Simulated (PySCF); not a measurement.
# Spin–spin coupling calculation of C4H10O2Si

- system: C4H10O2Si, SMILES C[Si](C)(C)OC=O
- method: PBE0/6-311+G(2d,p) indirect spin-spin coupling, non-relativistic, gas phase (PySCF 2.14.0)

The geometry comes from this level: GFN2-xTB. Figures and captions count atoms from 1; the log counts them from 0 in places.

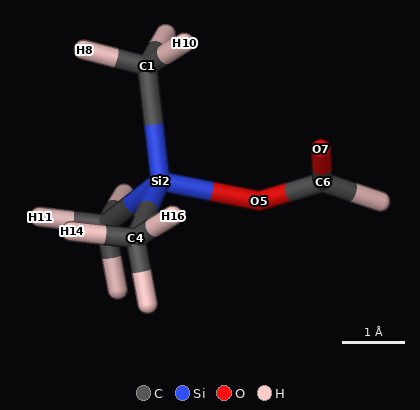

**Figure 1.** The structure (stick view, seen at a tilt; atoms are numbered from 1 in the order of the input). Bond lengths as drawn: C–H 1.08 to 1.11 Å, C–O 1.20 to 1.30 Å, C–Si 1.90 Å and O–Si 1.70 Å.

Summary:

```csv
quantity,value
outcome,converged
total energy,−598.103918 hartree
HOMO,−8.13 eV
LUMO,−0.04 eV
dipole moment,2.24 D
hardware,"1 CPU thread, shared host"
wall time,75 s
peak memory,1.1 GiB
```

Remarks:

Settings noted for this run: PBE0/6-311+G(2d,p).

Input:
```
{"job": {"kind": "j", "xc": "PBE0", "basis": "6-311+G(2d,p)"}, "charge": 0, "multiplicity": 1}
C     -0.669345     1.662465     0.538818
Si    -0.230396    -0.094862    -0.038674
C     -1.609044    -0.903403    -1.061845
C      0.373115    -1.193857     1.390738
O      1.001709     0.007391    -1.204978
C      2.187298     0.505757    -0.987664
O      2.587208     0.960063     0.043236
H     -1.499437     1.660361     1.237640
H     -0.946818     2.294652    -0.300820
H      0.179245     2.127260     1.033041
H     -2.495217    -1.047629    -0.454257
H     -1.309001    -1.874390    -1.442809
H     -1.889293    -0.290870    -1.912829
H     -0.402837    -1.347507     2.133805
H      0.685394    -2.171639     1.032145
H      1.225011    -0.739265     1.889038
H      2.805409     0.457504    -1.904495
```

The first line tells a small driver script what to run in PySCF; the rest is the geometry in Å.

Launched with:
```bash
OMP_NUM_THREADS=1 python <driver script> task.json out
```

Log:
```
coarse grid: 14344 points
cycle   1  E = -597.8976413797  dE =  7.691e-01  |g| = 1.020e+00  |ddm| = 3.349e+00
cycle   2  E = -597.5884704866  dE =  3.092e-01  |g| = 1.648e+00  |ddm| = 1.878e+00
cycle   3  E = -598.0806550786  dE = -4.922e-01  |g| = 3.090e-01  |ddm| = 1.359e+00
cycle   4  E = -598.0979483400  dE = -1.729e-02  |g| = 8.149e-02  |ddm| = 2.332e-01
cycle   5  E = -598.0988455837  dE = -8.972e-04  |g| = 3.466e-02  |ddm| = 6.634e-02
cycle   6  E = -598.0990837212  dE = -2.381e-04  |g| = 4.181e-03  |ddm| = 2.129e-02
cycle   7  E = -598.0990871411  dE = -3.420e-06  |g| = 1.070e-03  |ddm| = 4.227e-03
final grid: 132896 points
cycle   8  E = -598.1038836321  dE = -5.031e-05  |g| = 1.337e-02  |ddm| = 4.983e-02
cycle   9  E = -598.1038455839  dE =  3.805e-05  |g| = 1.963e-02  |ddm| = 2.073e-02
cycle  10  E = -598.1039163264  dE = -7.074e-05  |g| = 2.904e-03  |ddm| = 1.298e-02
cycle  11  E = -598.1039178920  dE = -1.566e-06  |g| = 5.336e-04  |ddm| = 1.991e-03
cycle  12  E = -598.1039179292  dE = -3.720e-08  |g| = 2.575e-04  |ddm| = 4.367e-04
cycle  13  E = -598.1039179423  dE = -1.304e-08  |g| = 1.910e-05  |ddm| = 1.881e-04
cycle  14  E = -598.1039179424  dE = -7.799e-11  |g| = 6.849e-06  |ddm| = 2.537e-05
```

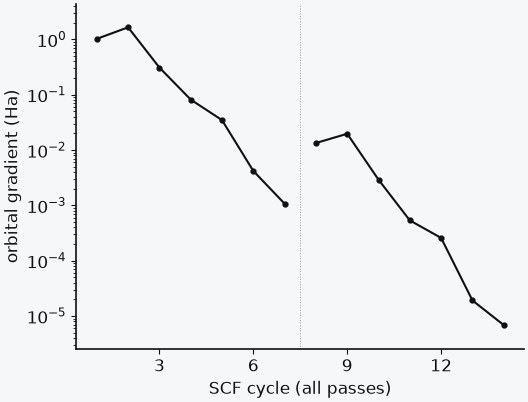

**Figure 2.** Convergence of the self-consistent field: orbital gradient against the SCF cycle. The dotted line marks the change from a coarse to the final integration grid. The first 7 cycles use a coarse grid, the final grid takes over at cycle 8, and the field converges after 14 cycles in all.

```
converged SCF energy = -598.1039179424

Indirect spin-spin couplings (Hz)
  i      j    bonds     total        FC       PSO       DSO        SD
  0 C    1 Si   1    -49.222   -50.279     2.362    -0.113    -1.192
  0 C    2 C    2      4.434     4.604    -0.151    -0.019         -
  0 C    3 C    2      4.784     4.944    -0.144    -0.015         -
  0 C    4 O    2     -0.023    -0.141     0.116     0.003         -
  0 C    5 C    3      0.017     0.043    -0.018    -0.008         -
  0 C    6 O    4     -0.334    -0.382     0.062    -0.014         -
  0 C    7 H    1    110.358   107.934     1.714     0.710         -
  0 C    8 H    1    110.902   108.509     1.666     0.728         -
  0 C    9 H    1    114.553   112.330     1.480     0.743         -
  0 C   10 H    3     -0.460    -0.418    -0.008    -0.035         -
  0 C   11 H    3      4.146     4.299     0.235    -0.387         -
  0 C   12 H    3      0.035     0.072    -0.032    -0.005         -
  0 C   13 H    3     -0.464    -0.430    -0.004    -0.030         -
  0 C   14 H    3      4.143     4.287     0.239    -0.383         -
  0 C   15 H    3     -0.116    -0.081    -0.047     0.012         -
  0 C   16 H    4      0.495     0.550     0.233    -0.288         -
  1 Si   2 C    1    -52.775   -53.775     2.326    -0.109    -1.217
  1 Si   3 C    1    -49.144   -50.200     2.362    -0.113    -1.193
  1 Si   4 O    1    -30.485   -27.615    -3.910     0.082     0.959
  1 Si   5 C    2      3.711     3.686     0.016     0.023    -0.014
  1 Si   6 O    3      1.579     1.320     0.150     0.002     0.107
  1 Si   7 H    2      2.535     2.492     0.219     0.021    -0.197
  1 Si   8 H    2      7.806     7.618     0.313     0.016    -0.142
  1 Si   9 H    2      8.454     8.275     0.332    -0.002    -0.151
  1 Si  10 H    2      3.064     3.034     0.217     0.016    -0.204
  1 Si  11 H    2      8.016     7.844     0.284     0.033    -0.144
  1 Si  12 H    2      8.015     7.842     0.284     0.033    -0.144
  1 Si  13 H    2      2.557     2.514     0.219     0.021    -0.197
  1 Si  14 H    2      7.784     7.598     0.312     0.017    -0.142
  1 Si  15 H    2      8.496     8.316     0.333    -0.002    -0.150
  1 Si  16 H    3     -7.475    -7.418    -0.354     0.368    -0.071
  2 C    3 C    2      4.416     4.586    -0.151    -0.019         -
  2 C    4 O    2     -7.845    -7.970     0.144    -0.020         -
  2 C    5 C    3      2.180     2.167     0.090    -0.077         -
  2 C    7 H    3     -0.527    -0.483     0.007    -0.050         -
  2 C    8 H    3      0.045     0.082    -0.034    -0.002         -
  2 C    9 H    3      4.485     4.637     0.230    -0.383         -
  2 C   10 H    1    107.793   105.343     1.749     0.701         -
  2 C   11 H    1    112.758   110.413     1.633     0.712         -
  2 C   12 H    1    112.746   110.401     1.634     0.712         -
  2 C   13 H    3     -0.528    -0.484     0.006    -0.050         -
  2 C   14 H    3      0.035     0.071    -0.033    -0.003         -
  2 C   15 H    3      4.468     4.620     0.230    -0.383         -
  2 C   16 H    4      0.239     0.277     0.204    -0.243         -
  3 C    4 O    2     -0.013    -0.131     0.116     0.003         -
  3 C    5 C    3      0.015     0.041    -0.018    -0.008         -
  3 C    6 O    4     -0.338    -0.387     0.062    -0.013         -
  3 C    7 H    3     -0.462    -0.428    -0.004    -0.030         -
  3 C    8 H    3      4.139     4.283     0.239    -0.384         -
  3 C    9 H    3     -0.122    -0.087    -0.046     0.011         -
  3 C   10 H    3     -0.455    -0.413    -0.008    -0.034         -
  3 C   11 H    3      0.026     0.063    -0.032    -0.006         -
  3 C   12 H    3      4.134     4.287     0.235    -0.387         -
  3 C   13 H    1    110.415   107.992     1.713     0.709         -
  3 C   14 H    1    111.055   108.665     1.663     0.727         -
  3 C   15 H    1    114.518   112.295     1.481     0.743         -
  3 C   16 H    4      0.494     0.549     0.233    -0.288         -
  4 O    5 C    1     30.870    24.188     6.859    -0.177         -
  4 O    7 H    3     -1.410    -1.531    -0.100     0.221         -
  4 O    8 H    3     -0.137    -0.088    -0.015    -0.034         -
  4 O    9 H    3      0.362     0.308     0.037     0.017         -
  4 O   10 H    3     -6.760    -6.847    -0.109     0.196         -
  4 O   11 H    3      0.273     0.310     0.050    -0.088         -
  4 O   12 H    3      0.280     0.317     0.050    -0.087         -
  4 O   13 H    3     -1.407    -1.528    -0.100     0.221         -
  4 O   14 H    3     -0.130    -0.081    -0.015    -0.034         -
  4 O   15 H    3      0.365     0.311     0.037     0.017         -
  4 O   16 H    2    -34.974   -35.774     0.717     0.083         -
  5 C    6 O    1     28.895    15.831    13.162    -0.099         -
  5 C    7 H    4     -0.200    -0.091     0.219    -0.328         -
  5 C   10 H    4      0.866     0.957     0.278    -0.369         -
  5 C   11 H    4     -0.268    -0.235     0.183    -0.215         -
  5 C   12 H    4     -0.268    -0.236     0.183    -0.216         -
  5 C   13 H    4     -0.202    -0.092     0.219    -0.328         -
  5 C   16 H    1    192.154   191.683    -0.870     1.341         -
  6 O    9 H    5     -0.506    -0.428     0.135    -0.213         -
  6 O   15 H    5     -0.508    -0.430     0.135    -0.213         -
  6 O   16 H    2     -8.780   -10.511     1.350     0.381         -
  7 H    8 H    2    -14.918   -15.063     2.466    -2.321         -
  7 H    9 H    2    -15.029   -15.158     2.405    -2.276         -
  7 H   10 H    4      0.299     0.226    -0.468     0.541         -
  7 H   11 H    4     -0.486    -0.188     0.992    -1.290         -
  7 H   13 H    4      0.325     0.242    -0.500     0.583         -
  7 H   14 H    4     -0.432    -0.141     0.976    -1.268         -
  7 H   16 H    5      0.313     0.573     1.210    -1.470         -
  8 H    9 H    2    -14.713   -14.849     2.311    -2.175         -
  8 H   11 H    4     -0.443    -0.168     0.946    -1.221         -
  8 H   13 H    4     -0.434    -0.142     0.976    -1.268         -
  8 H   14 H    4      1.660     2.072     1.228    -1.640         -
  8 H   15 H    4     -0.433    -0.156     0.937    -1.215         -
  9 H   10 H    4     -0.486    -0.187     0.966    -1.264         -
  9 H   11 H    4      1.562     1.975     1.217    -1.629         -
  9 H   12 H    4     -0.437    -0.162     0.916    -1.191         -
  9 H   14 H    4     -0.436    -0.159     0.937    -1.214         -
 10 H   11 H    2    -14.765   -14.899     2.506    -2.371         -
 10 H   12 H    2    -14.772   -14.907     2.506    -2.370         -
 10 H   13 H    4      0.299     0.225    -0.471     0.546         -
 10 H   15 H    4     -0.482    -0.183     0.965    -1.263         -
 10 H   16 H    5      0.155     0.387     1.042    -1.275         -
 11 H   12 H    2    -14.646   -14.782     2.447    -2.311         -
 11 H   15 H    4     -0.441    -0.165     0.917    -1.193         -
 12 H   13 H    4     -0.487    -0.189     0.990    -1.289         -
 12 H   14 H    4     -0.446    -0.171     0.947    -1.222         -
 12 H   15 H    4      1.550     1.963     1.217    -1.629         -
 13 H   14 H    2    -14.892   -15.037     2.467    -2.323         -
 13 H   15 H    2    -15.002   -15.132     2.405    -2.276         -
 13 H   16 H    5      0.312     0.572     1.210    -1.469         -
 14 H   15 H    2    -14.693   -14.829     2.311    -2.176         -
```

Hardware used: one thread of Intel Xeon Platinum 8259CL. The machine was shared with other jobs.
